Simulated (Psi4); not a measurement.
# Geometry relaxation of SiHClF (part 1 of 3)

The run: geometry relaxation of SiHClF, multiplicity 2. Method and program: M06-2X/def2-SVP, UKS (Psi4 1.11).

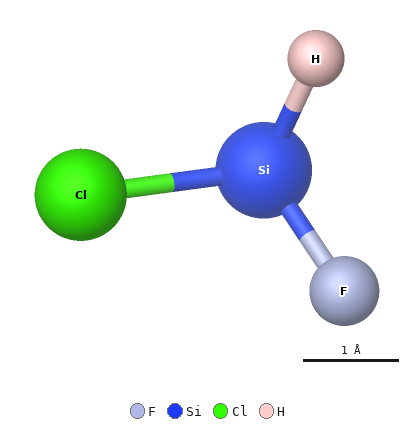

The starting structure (ball-and-stick view, seen on its broad side).

**Input (input.in)**
```
memory 1600 mb

molecule molecule1 {
  0 2
  F     -1.329000     1.796800     0.161200
  Si    -0.382900     0.812800    -0.667700
  Cl    -1.534100    -0.130100    -2.075900
  H      0.596600     1.655400    -1.392300
  symmetry c1
}

set {
  reference    uks
  geom_maxiter 50
}

opt("m06-2x/def2-SVP")
```

Machine: 1 thread of AMD EPYC (Zen 3), 192 GiB of memory available, shared host.

Run as:
```bash
psi4 -n 1 input.in input.out
```

**What the program printed**
```
Psi4 1.11 release

gradient() will perform analytic gradient computation.

   => Loading Basis Set <=

    Name: DEF2-SVP
    Role: ORBITAL
    Keyword: BASIS

         ---------------------------------------------------------
                                   SCF
                              UKS Reference
                        1 Threads,   1525 MiB Core
         ---------------------------------------------------------

  ==> Geometry <==

    Molecular point group: c1
    Full point group: C1

    Geometry (in Angstrom), charge = 0, multiplicity = 2:

       Center              X                  Y                   Z               Mass
    ------------   -----------------  -----------------  -----------------  -----------------
         F           -0.256021849912     1.145882870935     1.241495584501    18.998403162730
         SI           0.690078150088     0.161882870935     0.412595584501    27.976926534650
         CL          -0.461121849912    -0.781017129065    -0.995604415499    34.968852682000
         H            1.669578150088     1.004482870935    -0.312004415499     1.007825032230

  Running in c1 symmetry.

  Rotational constants: A =      0.77126  B =      0.13903  C =      0.12026 [cm^-1]
  Rotational constants: A =  23121.69998  B =   4167.86510  C =   3605.31719 [MHz]
  Nuclear repulsion =  140.645863762788736

  Charge       = 0
  Multiplicity = 2
  Electrons    = 41
  Nalpha       = 21
  Nbeta        = 20

  ==> Algorithm <==

  SCF Algorithm Type is DF.
  DIIS enabled.
  MOM disabled.
  Fractional occupation disabled.
  Guess Type is SAD.
  Energy threshold   = 1.00e-08
  Density threshold  = 1.00e-08
  Integral threshold = 1.00e-12

  ==> Primary Basis <==

  Basis Set: DEF2-SVP
    Blend: DEF2-SVP
    Number of shells: 25
    Number of basis functions: 55
    Number of Cartesian functions: 58
    Spherical Harmonics?: true
    Max angular momentum: 2

  ==> DFT Potential <==

   => LibXC <=

    Version 7.1.2

   => Composite Functional: M06-2X <=

    Deriv               =              1
    GGA                 =           TRUE
    Meta                =           TRUE

    Exchange Hybrid     =           TRUE
    MP2 Hybrid          =          FALSE

   => Exchange Functionals <=

    1.0000   XC_HYB_MGGA_X_M06_2X

   => Exact (HF) Exchange <=

    0.5400               HF

   => Correlation Functionals <=

    1.0000   XC_MGGA_C_M06_2X

   => LibXC Density Thresholds  <==

    XC_MGGA_C_M06_2X:  1.00E-12
    XC_HYB_MGGA_X_M06_2X:  1.00E-15

   => Molecular Quadrature <=

    Radial Scheme          =       TREUTLER
    Pruning Scheme         =           NONE
    Nuclear Scheme         =       TREUTLER

    Blocking Scheme        =         OCTREE
    BS radius alpha        =              1
    Pruning alpha          =              1
    Radial Points          =             75
    Spherical Points       =            302
    Total Points           =          86053
    Total Blocks           =            699
    Max Points             =            256
    Max Functions          =             53
    Weights Tolerance      =       1.00E-15

   => Loading Basis Set <=

    Name: (DEF2-SVP AUX)
    Role: JKFIT
    Keyword: DF_BASIS_SCF

  ==> Integral Setup <==

  DFHelper Memory: AOs need 0.009 GiB; user supplied 0.841 GiB.
  SCF_SUBTYPE=INCORE selected. In-core MEM_DF algorithm will be used.
  Using in-core AOs.

  ==> MemDFJK: Density-Fitted J/K Matrices <==

    J tasked:                   Yes
    K tasked:                   Yes
    wK tasked:                   No
    Memory [MiB]:               861
    Algorithm:                 Core
    Schwarz Cutoff:           1E-12
    Mask sparsity (%):       1.5207
    Fitting Condition:        1E-10

   => Auxiliary Basis Set <=

  Basis Set: (DEF2-SVP AUX)
    Blend: DEF2-UNIVERSAL-JKFIT
    Number of shells: 107
    Number of basis functions: 351
    Number of Cartesian functions: 423
    Spherical Harmonics?: true
    Max angular momentum: 4

  Cached 100.0% of DFT collocation blocks in 0.276 [GiB].

  Minimum eigenvalue in the overlap matrix is 2.3493287465E-02.
  Reciprocal condition number of the overlap matrix is 6.6931532568E-03.
    Using symmetric orthogonalization.

  ==> Pre-Iterations <==

  SCF Guess: Superposition of Atomic Densities via on-the-fly atomic UHF (no occupation information).

   -------------------------
    Irrep   Nso     Nmo
   -------------------------
     A         55      55
   -------------------------
    Total      55      55
   -------------------------

  ==> Iterations <==

                           Total Energy        Delta E     RMS |[F,P]|

   @DF-UKS iter SAD:  -849.43976769674987   -8.49440e+02   0.00000e+00
   @DF-UKS iter   1:  -849.76704841218611   -3.27281e-01   5.84798e-03 DIIS/ADIIS
   @DF-UKS iter   2:  -849.76390935492964    3.13906e-03   6.52250e-03 DIIS/ADIIS
   @DF-UKS iter   3:  -849.80526783670030   -4.13585e-02   4.60497e-04 DIIS/ADIIS
   @DF-UKS iter   4:  -849.80559607370947   -3.28237e-04   1.57344e-04 DIIS/ADIIS
   @DF-UKS iter   5:  -849.80564676878453   -5.06951e-05   3.82153e-05 DIIS
   @DF-UKS iter   6:  -849.80565200419085   -5.23541e-06   1.30768e-05 DIIS
   @DF-UKS iter   7:  -849.80565259574632   -5.91555e-07   3.84460e-06 DIIS
   @DF-UKS iter   8:  -849.80565267890745   -8.31611e-08   7.82785e-07 DIIS
   @DF-UKS iter   9:  -849.80565268297164   -4.06419e-09   2.11488e-07 DIIS
   @DF-UKS iter  10:  -849.80565268318981   -2.18165e-10   5.57461e-08 DIIS
   @DF-UKS iter  11:  -849.80565268320572   -1.59162e-11   1.77848e-08 DIIS
   @DF-UKS iter  12:  -849.80565268320754   -1.81899e-12   5.00419e-09 DIIS
  Energy and wave function converged.

  ==> Post-Iterations <==

   Electrons on quadrature grid:
      Nalpha   =   20.9999921272 ; deviation = -7.873e-06
      Nbeta    =   19.9999919749 ; deviation = -8.025e-06
      Ntotal   =   40.9999841021 ; deviation = -1.590e-05

   @Spin Contamination Metric:   2.040897356E-03
   @S^2 Expected:                7.500000000E-01
   @S^2 Observed:                7.520408974E-01
   @S   Expected:                5.000000000E-01
   @S   Observed:                5.000000000E-01

    Orbital Energies [Eh]
    ---------------------

    Alpha Occupied:

       1A   -102.640626     2A    -67.100344     3A    -25.254176
       4A     -9.811857     5A     -7.537586     6A     -7.533333
       7A     -7.532656     8A     -5.635214     9A     -3.949736
      10A     -3.946931    11A     -3.944508    12A     -1.319720
      13A     -0.934262    14A     -0.650913    15A     -0.559476
      16A     -0.552684    17A     -0.534540    18A     -0.452069
      19A     -0.415328    20A     -0.402584    21A     -0.287263

    Alpha Virtual:

      22A      0.048264    23A      0.069639    24A      0.122894
      25A      0.188976    26A      0.338944    27A      0.375748
      28A      0.420379    29A      0.431444    30A      0.473396
      31A      0.514150    32A      0.537579    33A      0.639841
      34A      0.699624    35A      0.808996    36A      0.838583
      37A      0.859310    38A      0.868050    39A      0.926524
      40A      0.997115    41A      1.009868    42A      1.020321
      43A      1.314923    44A      1.319828    45A      1.335281
      46A      1.370198    47A      1.572073    48A      1.632338
      49A      1.772391    50A      2.071889    51A      3.139287
      52A      3.144051    53A      3.218331    54A      3.230947
      55A      3.596994

    Beta Occupied:

       1A   -102.639541     2A    -67.095368     3A    -25.251968
       4A     -9.811437     5A     -7.536055     6A     -7.532399
       7A     -7.531540     8A     -5.630560     9A     -3.945025
      10A     -3.943036    11A     -3.938207    12A     -1.313996
      13A     -0.928179    14A     -0.635275    15A     -0.550942
      16A     -0.541590    17A     -0.518532    18A     -0.438559
      19A     -0.405218    20A     -0.397982

    Beta Virtual:

      21A     -0.083408    22A      0.057385    23A      0.082257
      24A      0.121522    25A      0.174448    26A      0.332358
      27A      0.364276    28A      0.428276    29A      0.447687
      30A      0.486111    31A      0.532258    32A      0.553821
      33A      0.639796    34A      0.706744    35A      0.815248
      36A      0.843164    37A      0.861663    38A      0.873038
      39A      0.940080    40A      1.008096    41A      1.013464
      42A      1.022480    43A      1.314675    44A      1.324410
      45A      1.336213    46A      1.370531    47A      1.575703
      48A      1.634505    49A      1.769564    50A      2.089425
      51A      3.142139    52A      3.147138    53A      3.222726
      54A      3.233533    55A      3.599835

    Final Occupation by Irrep:
              A
    DOCC [    20 ]
    SOCC [     1 ]
    NA   [    21 ]
    NB   [    20 ]

  @DF-UKS Final Energy:  -849.80565268320754

   => Energetics <=

    Nuclear Repulsion Energy =            140.6458637627887356
    One-Electron Energy =               -1456.1714247619074740
    Two-Electron Energy =                 494.2042156363698382
    DFT Exchange-Correlation Energy =     -28.4843073204587185
    Empirical Dispersion Energy =           0.0000000000000000
    VV10 Nonlocal Energy =                  0.0000000000000000
    Total Energy =                       -849.8056526832075406

  UHF NO Occupations:
  HONO-2 :   19  A 1.9998727
  HONO-1 :   20  A 1.9993011
  HONO-0 :   21  A 1.0000000
  LUNO+0 :   22  A 0.0006989
  LUNO+1 :   23  A 0.0001273
  LUNO+2 :   24  A 0.0000697
  LUNO+3 :   25  A 0.0000572

Computation Completed

Properties will be evaluated at   0.000000,   0.000000,   0.000000 [a0]

Properties computed using the SCF density matrix

 Multipole Moments:

 ------------------------------------------------------------------------------------
     Multipole            Electronic (a.u.)      Nuclear  (a.u.)        Total (a.u.)
 ------------------------------------------------------------------------------------

 L = 1.  Multiply by 2.5417464519 to convert [e a0] to [Debye]
 Dipole X            :         -1.6526964            2.2438687            0.5911723
 Dipole Y            :         -0.6937728            0.5791967           -0.1145761
 Dipole Z            :          0.6398015           -0.5432604            0.0965411
 Magnitude           :                                                    0.6098627

 ------------------------------------------------------------------------------------

	total time  =         10 seconds =       0.17 minutes

         ------------------------------------------------------------
                                   SCF GRAD
         ------------------------------------------------------------

  ==> Geometry <==

    Molecular point group: c1
    Full point group: C1

    Geometry (in Angstrom), charge = 0, multiplicity = 2:

       Center              X                  Y                   Z               Mass
    ------------   -----------------  -----------------  -----------------  -----------------
         F           -0.256021849912     1.145882870935     1.241495584501    18.998403162730
         SI           0.690078150088     0.161882870935     0.412595584501    27.976926534650
         CL          -0.461121849912    -0.781017129065    -0.995604415499    34.968852682000
         H            1.669578150088     1.004482870935    -0.312004415499     1.007825032230

  Nuclear repulsion =  140.645863762788736

  ==> Basis Set <==

  Basis Set: DEF2-SVP
    Blend: DEF2-SVP
    Number of shells: 25
    Number of basis functions: 55
    Number of Cartesian functions: 58
    Spherical Harmonics?: true
    Max angular momentum: 2

  ==> DFJKGrad: Density-Fitted SCF Gradients <==

    Gradient:                    1
    J tasked:                  Yes
    K tasked:                  Yes
    wK tasked:                  No
    Integrals threads:           1
    Memory [MiB]:             1144
    Schwarz Cutoff:          1E-12
    Fitting Condition:       1E-10

   => Auxiliary Basis Set <=

  Basis Set: (DEF2-SVP AUX)
    Blend: DEF2-UNIVERSAL-JKFIT
    Number of shells: 107
    Number of basis functions: 351
    Number of Cartesian functions: 423
    Spherical Harmonics?: true
    Max angular momentum: 4

   => Molecular Quadrature <=

    Radial Scheme          =       TREUTLER
    Pruning Scheme         =           NONE
    Nuclear Scheme         =       TREUTLER

    Blocking Scheme        =         OCTREE
    BS radius alpha        =              1
    Pruning alpha          =              1
    Radial Points          =             75
    Spherical Points       =            302
    Total Points           =          86053
    Total Blocks           =            699
    Max Points             =            256
    Max Functions          =             53
    Weights Tolerance      =       1.00E-15

  -Total Gradient:
     Atom            X                  Y                   Z
    ------   -----------------  -----------------  -----------------
       1        0.009403878508    -0.009440629723    -0.008994364138
       2       -0.009294546217     0.007319670067     0.006422851061
       3        0.002888392537     0.003055210378     0.002913679517
       4       -0.002426228859    -0.000899625796     0.000264022335

	total time  =          1 seconds =       0.02 minutes

    			-----------------------------------------

    			 OPTKING 3.0: for geometry optimizations

    			        with contributions from

    			-----------------------------------------

	                            ===> Fragment 1 <==

	 Z (Atomic Numbers)          Masses                          Geom
	       9.000000            18.998403         -0.48381118  2.16540480  2.34608664
	      14.000000            27.976927          1.30405871  0.30591429  0.77969266
	      17.000000            34.968853         -0.87139401 -1.47590847 -1.88141967
	       1.000000             1.007825          3.15504545  1.89819752 -0.58960290

	 - Coordinate -           - BOHR/RAD -       - ANG/DEG -
	 R(1,2)           =         3.017909           1.597009
	 R(2,3)           =         3.871564           2.048743
	 R(2,4)           =         2.799373           1.481364
	 B(1,2,3)         =         1.883304         107.905378
	 B(1,2,4)         =         1.870389         107.165415
	 B(3,2,4)         =         1.872460         107.284039
	 O(1,2,3,4)       =        -1.037610         -59.450681
	 O(3,2,1,4)       =         1.036524          59.388447
	 O(4,2,1,3)       =        -1.043476         -59.786777
```

The Psi4 run behind this (4 atoms in its input) took 32 s on one thread of AMD EPYC 7R43 (Zen 3). The machine was shared with other jobs, which can slow a run.
